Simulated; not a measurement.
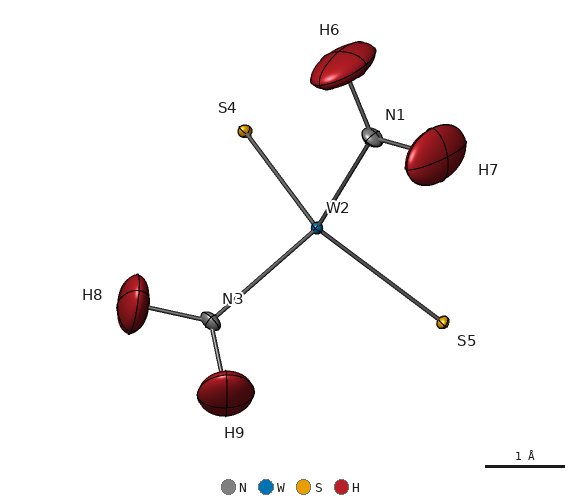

Displacement ellipsoids at the 50 % level, enlarged 1.5 times, from the internal vibrations of the free molecule (harmonic, no overall translation or rotation; no half-axis is drawn under 0.075 Å). Charge 0, singlet. Vibrations computed with RKS PBE0-D4/def2-TZVP, core potentials on W. Temperature: 100 K.

Give the displacement parameters, one line for each set of equivalent atoms.

| atom | U_eq (Å²) | rms amplitudes (Å) |
| --- | --- | --- |
| N1, N3 | 0.0032 | 0.040, 0.061, 0.064 |
| W2 | 0.00013 | 0.009, 0.012, 0.012 |
| S4, S5 | 0.0014 | 0.030, 0.037, 0.043 |
| H6, H7, H8, H9 | 0.0301 | 0.085, 0.155, 0.243 |

Run time: a run of the PBE0-D4/def2-TZVP vibrational analysis behind this (9 atoms in its input) took 2.2 min on 4 threads of Arm Neoverse V2. The host was shared with other jobs. The program was a development build.
